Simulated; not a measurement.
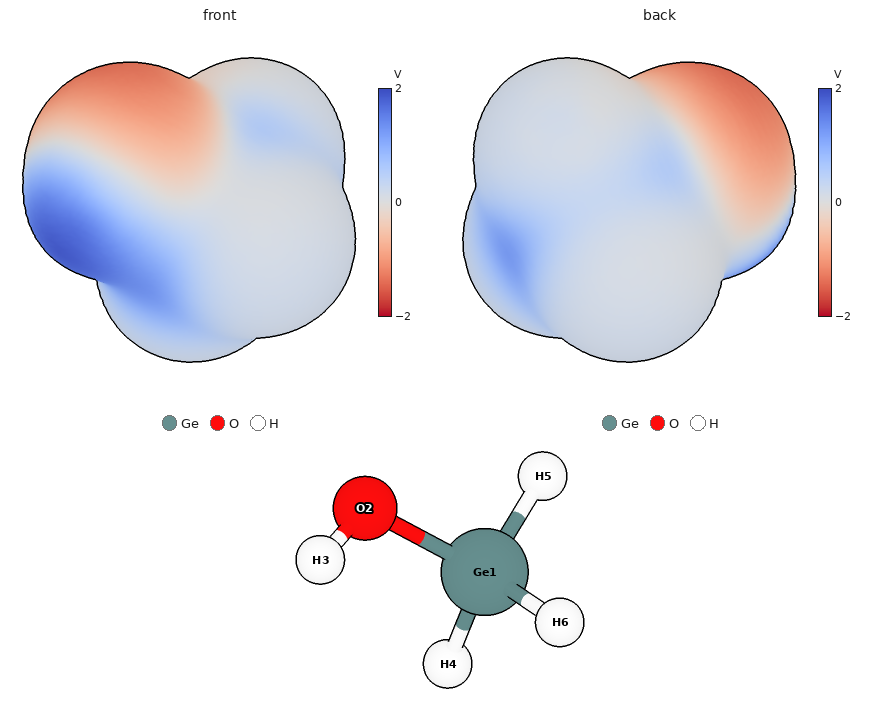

Figure. GeH$_{4}$O (SMILES [OH][GeH3]). The molecular electrostatic potential painted on the density surface at 0.001 e/bohr³, seen from the front and from behind; the colour scale runs from red (negative) to blue (positive). The bare structure is drawn below in the same view.

Geometry: B3LYP-D4/def2-TZVP.

Level of theory: isolated molecule in a Gaussian basis; Kohn-Sham density functional theory, functional PBE0.

Input file:

```
crystal:
  periodic: [false, false, false]
  atoms:
    - {symbol: Ge, position_ang: [-0.350647, 0.062628, 0.619969]}
    - {symbol: O, position_ang: [0.277392, -1.610348, 0.786753]}
    - {symbol: H, position_ang: [0.980214, -1.812405, 0.161615]}
    - {symbol: H, position_ang: [-0.930865, 0.266850, -0.794400]}
    - {symbol: H, position_ang: [-1.438578, 0.160391, 1.694227]}
    - {symbol: H, position_ang: [0.784535, 1.076586, 0.869075]}
basis:
  gaussian:
    orbitals: def2-TZVPD
output: {forces: true, orbitals: {seedname: orbitals}}
hamiltonian:
  xc: pbe0
```

Run with:

```sh
dft run input.yaml --threads 2 --pin off --max-ram 4350MiB --events-out events.jsonl --progress --plain --runs-dir runs
```

> Which sites attract a positive test charge, and which a negative one?

A positive charge is drawn to the negative regions and a negative charge to the positive ones. The most negative region (about −1.4 V) lies over O2, the most positive (about +1.8 V) over H3. O2 is a likely acceptor of a hydrogen bond.

> How polar is the molecule by this calculation?

Its dipole moment is 1.49 D.

Timing: the run behind this (6 atoms in its input) took 1.9 s on 2 threads of Arm Neoverse V1. The host was shared, and the program was a development build.
